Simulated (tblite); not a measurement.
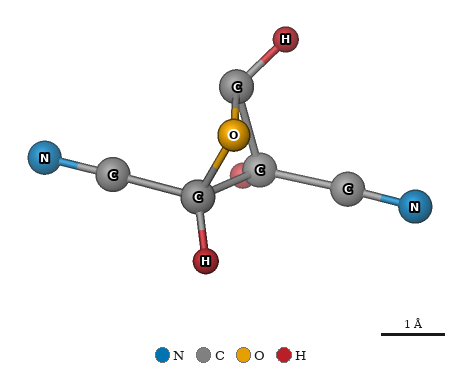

Starting structure of C₅H₃N₂O (multiplicity 2). A ball-and-stick model, seen face on.

Level of theory: GFN2-xTB geometry optimisation, gas phase in tblite.

```xyz
11

N    -2.7366   -1.0535    0.4740
C    -1.6895   -0.6044    0.5254
C    -0.3151   -0.0683    0.6289
C    -0.2180    1.1740   -0.2780
O    -0.1836    0.2334   -1.3249
C     0.6138   -0.5289   -0.4551
C     1.9430    0.0670   -0.2578
N     3.0121    0.5258   -0.0993
H     0.0734    0.0457    1.6388
H    -1.0983    1.8202   -0.2426
H     0.6041   -1.6082   -0.6353
```

**Predict the outcome.**

N8 moves most after the best rigid fit: 0.80 Å. Largest moves by element: N 0.80 Å, O 0.67 Å, H 0.57 Å, C 0.42 Å. Some distances before and after: C3–C6 1.500 → 1.557 Å, C2–C3 1.479 → 1.440 Å, C3–C4 1.541 → 1.503 Å, C7–N8 1.174 → 1.142 Å. Among the angles between lasting bonds that change: C3–C4–H10 114.0° → 131.5°, C3–C4–O5 84.3° → 95.1°, C4–O5–C6 85.2° → 91.5°. Among other motions, torsion angles change about O5–C6 by about 40°, C3–C6 by about 40°, C3–C4 by about 20°. The energy falls by 1.351 eV in 56 geometry steps.

The structure at the end:

```xyz
11

N    -2.4099   -1.4550    0.8327
C    -1.4953   -0.7726    0.7589
C    -0.3754    0.1166    0.5884
C    -0.6265    1.2536   -0.3618
O     0.2153    0.7772   -1.3482
C     0.6274   -0.3183   -0.5206
C     2.0179   -0.2659   -0.1306
N     3.1054   -0.2057    0.2114
H     0.0655    0.3692    1.5580
H    -1.5238    1.7836   -0.6155
H     0.4048   -1.2799   -0.9985
```

After the run, drawn alike:

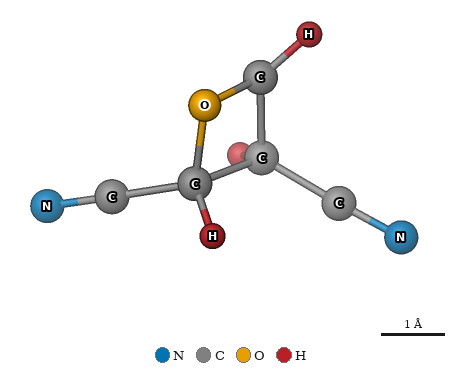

Run time: the GFN2-xTB geometry optimisation behind this (11 atoms in its input) took 0.34 s of wall time on one thread of Intel Xeon at 2.7 GHz, with a peak memory of 0.18 GiB. The host was shared, so the time is rough.
